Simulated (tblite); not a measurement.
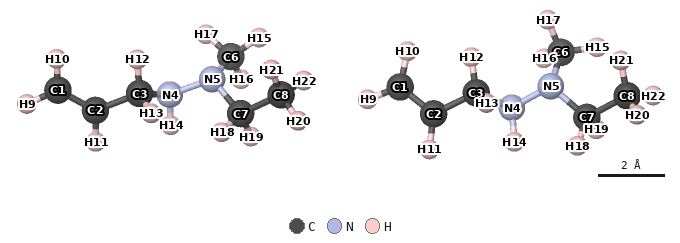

Two geometries of C6H14N2, drawn at one scale. One is the start of a relaxation, the other its converged end. A ball-and-stick model, seen at a tilt.

The calculation used GFN2-xTB geometry optimisation, gas phase (tblite 0.8.0). 

Which geometry has the lower energy?

The left one is the relaxed one. Over 134 geometry steps the energy falls by 74.7 kJ/mol. The largest move after the best rigid fit is that of H16, 1.32 Å. By element the largest moves are H 1.32 Å, C 0.53 Å, N 0.47 Å. Among the contacts that change: C6–H17 1.130 → 1.087 Å, N4–H14 1.061 → 1.024 Å, C1–C2 1.350 → 1.319 Å, C1–H10 1.108 → 1.077 Å. Among the angles between lasting bonds that change: N4–C3–H13 104.3° → 112.4°, C1–C2–C3 116.9° → 124.6°, N4–C3–H12 113.6° → 107.1°. Groups turn about C7–C8 by about 50°, N4–N5 by about 50°, N5–C6 by about 45°.

Run time: the GFN2-xTB geometry optimisation behind this (22 atoms in its input) took 0.96 s of wall time on one thread of Arm Neoverse V1, with a peak memory of 0.18 GiB. The host was shared with other jobs.
